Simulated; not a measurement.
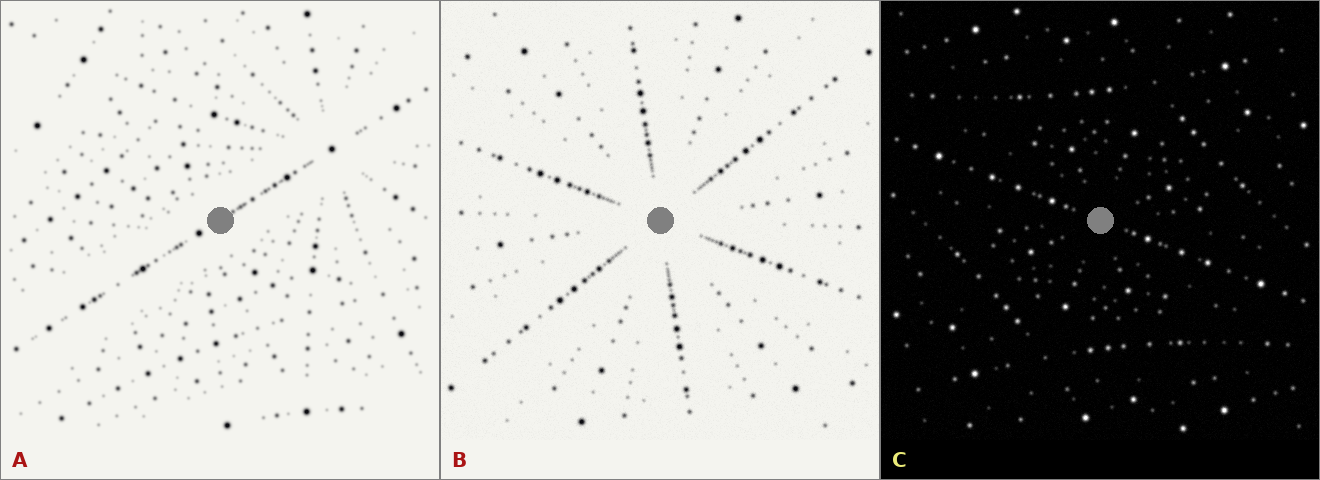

Simulated back-reflection Laue patterns (white X-rays, 0.45 to 2.2 Å, flat plate covering ±45° about the beam, kinematic intensities, seen from the source). Crystal: PaTe, space group P6_3mc (No. 186), a = 4.93 Å, c = 8.08 Å (hexagonal axes). Structure: the input geometry of an electronic-structure calculation (not necessarily at equilibrium); the starting structure was generated, so it need not be a known form of this composition.

Q: The directions [001], [100], [211] point towards the source, in some order. Which is which?

A: A: [211], symmetry m (one mirror line). B: [001], symmetry 6mm (a sixfold axis with mirror lines). C: [100], symmetry 2mm (a twofold axis with two mirror lines). The Laue class is 6/mmm.

The PBE single point behind this (4 atoms in its input) took 28 s on 2 threads (processor not recorded). The program was a development build.
